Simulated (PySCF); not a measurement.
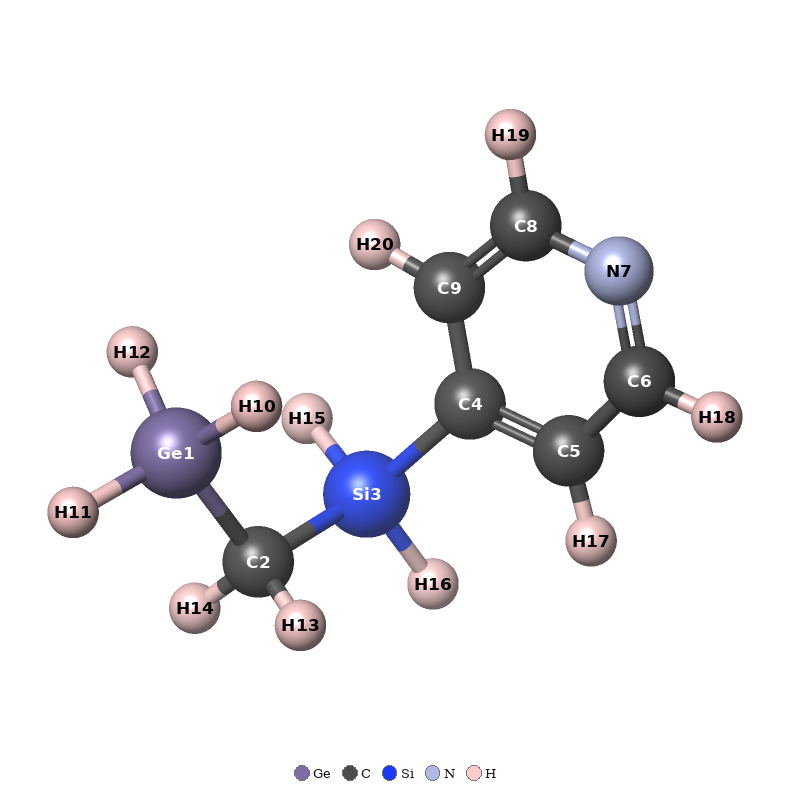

Computed geometry: PBE0-D3(BJ)/def2-SVP optimisation. No frequency run is at hand to confirm it as a minimum. Method: delta-SCF UKS SCAN, pcX-2 on the ionised atom, pcseg-1 elsewhere, spin-free X2C (PySCF 2.14.0).

Give the core-electron binding energies (to vacuum; p and d levels without spin–orbit splitting) of C2 1s, Si3 1s, Si3 2p, C4 1s, C5 1s, C6 1s, N7 1s.

```tsv
atom	level	binding energy (eV)
C2	1s	290.0
Si3	1s	1846.3
Si3	2p	106.7
C4	1s	290.3
C5	1s	290.4
C6	1s	291.1
N7	1s	404.4
```

Run time: the PySCF run behind this (20 atoms in its input) took 3.3 min on one thread of Arm Neoverse V2, with a peak memory of 0.84 GiB. The host was shared with other jobs.
